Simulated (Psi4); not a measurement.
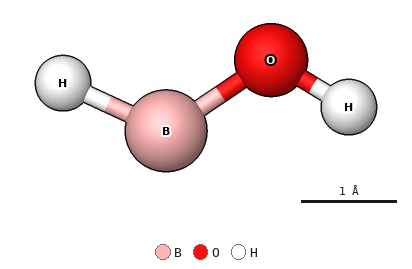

The input geometry (ball-and-stick view, seen on its broad side). Bond lengths as drawn: B–H 1.20 Å, B–O 1.33 Å and H–O 0.96 Å.

## Run report: BH₂O, single-point calculation

System: BH₂O, multiplicity 2, SMILES [BH]O.
Method: MP2/cc-pwCVTZ, UHF (Psi4 1.11).

The geometry comes from this level: PBE0-D4/def2-TZVP.

What the program printed:
```
Psi4 1.11 release

   => Loading Basis Set <=

    Name: CC-PWCVTZ
    Role: ORBITAL
    Keyword: BASIS

         ---------------------------------------------------------
                                   SCF
                              UHF Reference
                        1 Threads,   1525 MiB Core
         ---------------------------------------------------------

  ==> Geometry <==

    Molecular point group: c1
    Full point group: C1

    Geometry (in Angstrom), charge = 0, multiplicity = 2:

       Center              X                  Y                   Z               Mass
    ------------   -----------------  -----------------  -----------------  -----------------
         B           -0.067743276837    -0.597288250923     0.486856348510    11.009305360000
         O            0.058056723163     0.432711749077    -0.350043651490    15.994914619570
         H           -1.125843276837    -1.144188250923     0.638856348510     1.007825032230
         H            0.944456723163     0.801411749077    -0.401743651490     1.007825032230

  Running in c1 symmetry.

  Rotational constants: A =     11.74720  B =      1.13303  C =      1.03336 [cm^-1]
  Rotational constants: A = 352172.12257  B =  33967.32469  C =  30979.33908 [MHz]
  Nuclear repulsion =   25.941696431051930

  Charge       = 0
  Multiplicity = 2
  Electrons    = 15
  Nalpha       = 8
  Nbeta        = 7

  ==> Algorithm <==

  SCF Algorithm Type is DF.
  DIIS enabled.
  MOM disabled.
  Fractional occupation disabled.
  Guess Type is SAD.
  Energy threshold   = 1.00e-08
  Density threshold  = 1.00e-08
  Integral threshold = 1.00e-12

  ==> Primary Basis <==

  Basis Set: CC-PWCVTZ
    Blend: CC-PWCVTZ
    Number of shells: 42
    Number of basis functions: 114
    Number of Cartesian functions: 128
    Spherical Harmonics?: true
    Max angular momentum: 3

   => Loading Basis Set <=

    Name: (CC-PWCVTZ AUX)
    Role: JKFIT
    Keyword: DF_BASIS_SCF

  ==> Integral Setup <==

  DFHelper Memory: AOs need 0.024 GiB; user supplied 1.118 GiB.
  SCF_SUBTYPE=INCORE selected. In-core MEM_DF algorithm will be used.
  Using in-core AOs.

  ==> MemDFJK: Density-Fitted J/K Matrices <==

    J tasked:                   Yes
    K tasked:                   Yes
    wK tasked:                   No
    Memory [MiB]:              1144
    Algorithm:                 Core
    Schwarz Cutoff:           1E-12
    Mask sparsity (%):       0.6002
    Fitting Condition:        1E-10

   => Auxiliary Basis Set <=

  Basis Set: (CC-PWCVTZ AUX)
    Blend: CC-PVTZ-JKFIT
    Number of shells: 70
    Number of basis functions: 218
    Number of Cartesian functions: 262
    Spherical Harmonics?: true
    Max angular momentum: 4

  Minimum eigenvalue in the overlap matrix is 1.2085749103E-03.
  Reciprocal condition number of the overlap matrix is 2.2031459729E-04.
    Using symmetric orthogonalization.

  ==> Pre-Iterations <==

  SCF Guess: Superposition of Atomic Densities via on-the-fly atomic UHF (no occupation information).

   -------------------------
    Irrep   Nso     Nmo
   -------------------------
     A        114     114
   -------------------------
    Total     114     114
   -------------------------

  ==> Iterations <==

                           Total Energy        Delta E     RMS |[F,P]|

   @DF-UHF iter SAD:   -99.87332024368237   -9.98733e+01   0.00000e+00
   @DF-UHF iter   1:  -100.66361751044712   -7.90297e-01   3.56227e-03 DIIS/ADIIS
   @DF-UHF iter   2:  -100.70669799907225   -4.30805e-02   2.32208e-03 DIIS/ADIIS
   @DF-UHF iter   3:  -100.72914177944669   -2.24438e-02   2.79017e-04 DIIS/ADIIS
   @DF-UHF iter   4:  -100.73012592600719   -9.84147e-04   7.62924e-05 DIIS
   @DF-UHF iter   5:  -100.73023976279990   -1.13837e-04   3.06017e-05 DIIS
   @DF-UHF iter   6:  -100.73026666455115   -2.69018e-05   1.30074e-05 DIIS
   @DF-UHF iter   7:  -100.73027186423926   -5.19969e-06   5.21814e-06 DIIS
   @DF-UHF iter   8:  -100.73027263634226   -7.72103e-07   2.23691e-06 DIIS
   @DF-UHF iter   9:  -100.73027277923808   -1.42896e-07   8.64233e-07 DIIS
   @DF-UHF iter  10:  -100.73027280182426   -2.25862e-08   2.51304e-07 DIIS
   @DF-UHF iter  11:  -100.73027280360760   -1.78335e-09   7.15702e-08 DIIS
   @DF-UHF iter  12:  -100.73027280374610   -1.38499e-10   2.49039e-08 DIIS
   @DF-UHF iter  13:  -100.73027280376428   -1.81757e-11   8.88185e-09 DIIS
  Energy and wave function converged.

  ==> Post-Iterations <==

   @Spin Contamination Metric:   3.753110211E-03
   @S^2 Expected:                7.500000000E-01
   @S^2 Observed:                7.537531102E-01
   @S   Expected:                5.000000000E-01
   @S   Observed:                5.000000000E-01

    Orbital Energies [Eh]
    ---------------------

    Alpha Occupied:

       1A    -20.594500     2A     -7.645449     3A     -1.393970
       4A     -0.787226     5A     -0.641194     6A     -0.583775
       7A     -0.555966     8A     -0.334609

    Alpha Virtual:

       9A      0.103383    10A      0.142954    11A      0.221070
      12A      0.256547    13A      0.259085    14A      0.316026
      15A      0.333865    16A      0.500876    17A      0.510250
      18A      0.532439    19A      0.574757    20A      0.625641
      21A      0.673681    22A      0.709368    23A      0.764304
      24A      0.827796    25A      0.919928    26A      0.931783
      27A      1.039395    28A      1.071820    29A      1.175215
      30A      1.195817    31A      1.267427    32A      1.354376
      33A      1.451858    34A      1.470883    35A      1.553558
      36A      1.634935    37A      1.782152    38A      1.838294
      39A      1.884365    40A      1.918485    41A      1.975501
      42A      1.997204    43A      2.026649    44A      2.092120
      45A      2.132905    46A      2.179235    47A      2.283665
      48A      2.340974    49A      2.375388    50A      2.578643
      51A      2.733524    52A      2.778626    53A      2.840260
      54A      2.910547    55A      3.128786    56A      3.335329
      57A      3.539538    58A      3.625945    59A      3.768441
      60A      3.836036    61A      3.872299    62A      4.043602
      63A      4.077598    64A      4.124532    65A      4.209764
      66A      4.337421    67A      4.409630    68A      4.464263
      69A      4.536268    70A      4.598450    71A      4.740420
      72A      5.003209    73A      5.034211    74A      5.097095
      75A      5.344047    76A      5.487120    77A      5.798080
      78A      5.910950    79A      6.042069    80A      6.059660
      81A      6.841845    82A      6.947881    83A      7.039856
      84A      7.091963    85A      7.139924    86A      7.258679
      87A      7.318921    88A      7.454707    89A      7.836636
      90A      8.190292    91A      8.708071    92A      9.186854
      93A      9.242087    94A      9.411731    95A      9.601089
      96A      9.997618    97A     10.076309    98A     19.069920
      99A     19.512756   100A     20.102865   101A     22.618122
     102A     30.129146   103A     30.222044   104A     30.227089
     105A     30.357083   106A     30.594909   107A     33.362059
     108A     33.707260   109A     34.358116   110A     46.002984
     111A     90.458533   112A     90.808045   113A     91.245517
     114A    107.811054

    Beta Occupied:

       1A    -20.592966     2A     -7.627574     3A     -1.386732
       4A     -0.775655     5A     -0.601923     6A     -0.560381
       7A     -0.545482

    Beta Virtual:

       8A      0.101477     9A      0.127566    10A      0.151268
      11A      0.232562    12A      0.264909    13A      0.275674
      14A      0.354831    15A      0.397975    16A      0.524945
      17A      0.542371    18A      0.547393    19A      0.616855
      20A      0.646698    21A      0.686645    22A      0.719876
      23A      0.780381    24A      0.826481    25A      0.932291
      26A      0.937459    27A      1.054108    28A      1.078883
      29A      1.184150    30A      1.212149    31A      1.289987
      32A      1.369887    33A      1.465239    34A      1.474114
      35A      1.595215    36A      1.650425    37A      1.793906
      38A      1.846000    39A      1.918358    40A      1.935183
      41A      1.989794    42A      2.044870    43A      2.061852
      44A      2.111385    45A      2.151104    46A      2.195177
      47A      2.300208    48A      2.367021    49A      2.388528
      50A      2.586316    51A      2.759896    52A      2.783686
      53A      2.850301    54A      2.921509    55A      3.141433
      56A      3.345268    57A      3.540181    58A      3.628252
      59A      3.774647    60A      3.843294    61A      3.874589
      62A      4.047225    63A      4.077893    64A      4.129758
      65A      4.217275    66A      4.341489    67A      4.415307
      68A      4.465866    69A      4.546297    70A      4.602954
      71A      4.746869    72A      5.007194    73A      5.039525
      74A      5.102832    75A      5.348202    76A      5.489205
      77A      5.800572    78A      5.914299    79A      6.043942
      80A      6.064353    81A      6.847664    82A      6.949174
      83A      7.040210    84A      7.094371    85A      7.147295
      86A      7.269957    87A      7.320266    88A      7.464631
      89A      7.844642    90A      8.192830    91A      8.713336
      92A      9.200214    93A      9.258010    94A      9.413840
      95A      9.611682    96A     10.008998    97A     10.078209
      98A     19.068878    99A     19.517371   100A     20.103689
     101A     22.619428   102A     30.129832   103A     30.224068
     104A     30.227080   105A     30.358082   106A     30.596127
     107A     33.366461   108A     33.715826   109A     34.361989
     110A     46.009819   111A     90.458171   112A     90.809110
     113A     91.245615   114A    107.811339

    Final Occupation by Irrep:
              A
    DOCC [     7 ]
    SOCC [     1 ]
    NA   [     8 ]
    NB   [     7 ]

  @DF-UHF Final Energy:  -100.73027280376428

   => Energetics <=

    Nuclear Repulsion Energy =             25.9416964310519305
    One-Electron Energy =                -188.7165368807036998
    Two-Electron Energy =                  62.0445676458874971
    Total Energy =                       -100.7302728037642794

  UHF NO Occupations:
  HONO-2 :    6  A 1.9994592
  HONO-1 :    7  A 1.9988722
  HONO-0 :    8  A 1.0000000
  LUNO+0 :    9  A 0.0011278
  LUNO+1 :   10  A 0.0005408
  LUNO+2 :   11  A 0.0001498
  LUNO+3 :   12  A 0.0000519

Computation Completed

Properties will be evaluated at   0.000000,   0.000000,   0.000000 [a0]

Properties computed using the SCF density matrix

 Multipole Moments:

 ------------------------------------------------------------------------------------
     Multipole            Electronic (a.u.)      Nuclear  (a.u.)        Total (a.u.)
 ------------------------------------------------------------------------------------

 L = 1.  Multiply by 2.5417464519 to convert [e a0] to [Debye]
 Dipole X            :          0.5833019           -0.1051617            0.4781402
 Dipole Y            :         -0.0088247            0.2503438            0.2415191
 Dipole Z            :          0.1796134           -0.2436892           -0.0640758
 Magnitude           :                                                    0.5394953

 ------------------------------------------------------------------------------------

	total time  =          0 seconds =       0.00 minutes

  //>>>>>>>>>>>>>>>>>>>>>>>>>>>>>>>>>>>//
  //               DFMP2               //
  //<<<<<<<<<<<<<<<<<<<<<<<<<<<<<<<<<<<//

   => Loading Basis Set <=

    Name: (CC-PWCVTZ AUX)
    Role: RIFIT
    Keyword: DF_BASIS_MP2

	 --------------------------------------------------------
	                          DF-MP2
	      2nd-Order Density-Fitted Moller-Plesset Theory
	              UMP2 Wavefunction,   1 Threads

	 --------------------------------------------------------

	 --------------------------------------------------------
	                 NBF =   114, NAUX =   282
	 --------------------------------------------------------
	   CLASS    FOCC     OCC    AOCC    AVIR     VIR    FVIR
	   ALPHA       0       8       8     106     106       0
	    BETA       0       7       7     107     107       0
	 --------------------------------------------------------

	-----------------------------------------------------------
	 ==================> DF-MP2 Energies <====================
	-----------------------------------------------------------
	 Reference Energy          =    -100.7302728037642794 [Eh]
	 Singles Energy            =      -0.0000000000000000 [Eh]
	 Same-Spin Energy          =      -0.0887689610716374 [Eh]
	 Opposite-Spin Energy      =      -0.3322336842022515 [Eh]
	 Correlation Energy        =      -0.4210026452738889 [Eh]
	 Total Energy              =    -101.1512754490381667 [Eh]
	-----------------------------------------------------------
	 ================> DF-SCS-MP2 Energies <==================
	-----------------------------------------------------------
	 SCS Same-Spin Scale       =       0.3333333333333333 [-]
	 SCS Opposite-Spin Scale   =       1.2000000000000000 [-]
	 SCS Same-Spin Energy      =      -0.0295896536905458 [Eh]
	 SCS Opposite-Spin Energy  =      -0.3986804210427018 [Eh]
	 SCS Correlation Energy    =      -0.4282700747332476 [Eh]
	 SCS Total Energy          =    -101.1585428784975278 [Eh]
	-----------------------------------------------------------

	total time  =          0 seconds =       0.00 minutes

  Variable Map:
  ----------------------------------------------------------------------------
  "CURRENT CORRELATION ENERGY"           =>      -0.421002645274
  "CURRENT ENERGY"                       =>    -101.151275449038
  "CURRENT REFERENCE ENERGY"             =>    -100.730272803764
  "CUSTOM SCS-MP2 CORRELATION ENERGY"    =>      -0.428270074733
  "CUSTOM SCS-MP2 TOTAL ENERGY"          =>    -101.158542878498
  "DD SOLVATION ENERGY"                  =>       0.000000000000
  "HF KINETIC ENERGY"                    =>     100.662271932889
  "HF POTENTIAL ENERGY"                  =>    -201.392544736654
  "HF TOTAL ENERGY"                      =>    -100.730272803764
  "HF VIRIAL RATIO"                      =>       2.000675534831
  "MP2 CORRELATION ENERGY"               =>      -0.421002645274
  "MP2 DOUBLES ENERGY"                   =>      -0.421002645274
  "MP2 OPPOSITE-SPIN CORRELATION ENERGY" =>      -0.332233684202
  "MP2 SAME-SPIN CORRELATION ENERGY"     =>      -0.088768961072
  "MP2 SINGLES ENERGY"                   =>      -0.000000000000
  "MP2 TOTAL ENERGY"                     =>    -101.151275449038
  "NUCLEAR REPULSION ENERGY"             =>      25.941696431052
  "ONE-ELECTRON ENERGY"                  =>    -188.716536880704
  "PCM POLARIZATION ENERGY"              =>       0.000000000000
  "PE ENERGY"                            =>       0.000000000000
  "SCF ITERATION ENERGY"                 =>    -100.730272803764
  "SCF ITERATIONS"                       =>      13.000000000000
  "SCF TOTAL ENERGY"                     =>    -100.730272803764
  "SCS-MP2 CORRELATION ENERGY"           =>      -0.428270074733
  "SCS-MP2 TOTAL ENERGY"                 =>    -101.158542878498
  "TWO-ELECTRON ENERGY"                  =>      62.044567645887

  Array Variable Map:
  ----------------------------------------------------------------------------
  "CURRENT DIPOLE"                       =>       0.478140203060 ... -0.064075799696 1 by 3
  "SCF DIPOLE"                           =>       0.478140203060 ... -0.064075799696 1 by 3
  "SCF TOTAL ENERGIES"                   =>     -99.873320243682 ... -100.730272803764 1 by 14

    Psi4 run time: 0:00:00.77
```

This output came from the following input.

Input file (calc.dat):
```
memory 1600 MB

molecule {
  0 2
  B     -0.006100    -0.485500     0.388300
  O      0.119700     0.544500    -0.448600
  H     -1.064200    -1.032400     0.540300
  H      1.006100     0.913200    -0.500300
  symmetry c1
}

set reference uhf
set puream true
set scf_type df
set num_frozen_docc 0
set maxiter 100

result, w = energy('mp2/cc-pwCVTZ', return_wfn=True)
print_variables()
```

Command:
```bash
psi4 -i calc.dat -o calc.out -n 1
```

Results in brief:

```csv
quantity,value
outcome,converged
total energy,−101.151275 hartree
SCF energy,−100.730273 hartree
MP2 energy,−101.151275 hartree
correlation energy,−0.421003 hartree
basis functions,114
⟨S²⟩,0.754
hardware,"1 thread of AMD EPYC (Zen 5), 16 GiB of memory available, shared host"
wall time,1.4 s
peak memory,0.24 GiB
```
